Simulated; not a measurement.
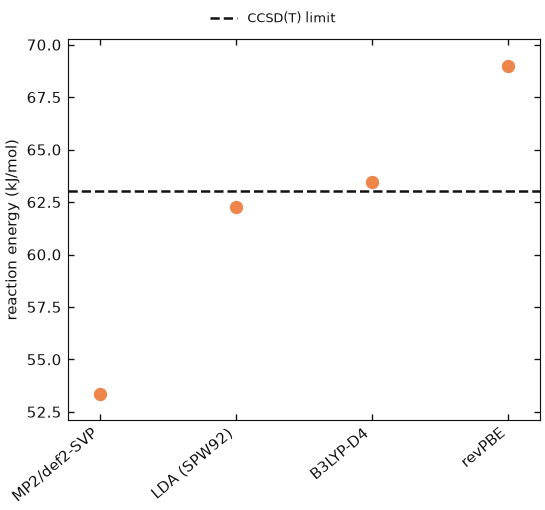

Electronic reaction energy of CH₄AlFS ([CH3][Al]([F])[SH]) + C₂H₆OSi (CO[Si]C) [singlet] → C₃H₈OSi (CC[Si]OC) [singlet] + AlH₂SF ([F][AlH][SH]) (SMILES in brackets) at several levels (functionals in def2-TZVPP unless a basis is named), isolated molecules at PBE0-D4 triple-zeta geometries, minima by their frequencies, no zero-point or thermal terms. The line is frozen-core CCSD(T) at the basis limit (MP2 extrapolated from triple and quadruple zeta, plus CCSD(T) less MP2 in a smaller set). No dispersion term is added to revPBE. The distance of MP2/def2-SVP to the limit includes basis error.

Q: What range do the values span, the line included?

A: From 53.4 kJ/mol (MP2/def2-SVP) to 69.0 kJ/mol (revPBE).

Q: What do zero-point energy and temperature add?

A: Zero-point change 1.3 kJ/mol; at 298.15 K and 1 bar the CCSD(T) limit plus thermal terms gives an enthalpy of reaction of 62.0 and a free energy of 70.4 kJ/mol (harmonic PBE0-D4 modes, ideal gas).

Caveats: one conformer of each flexible molecule.
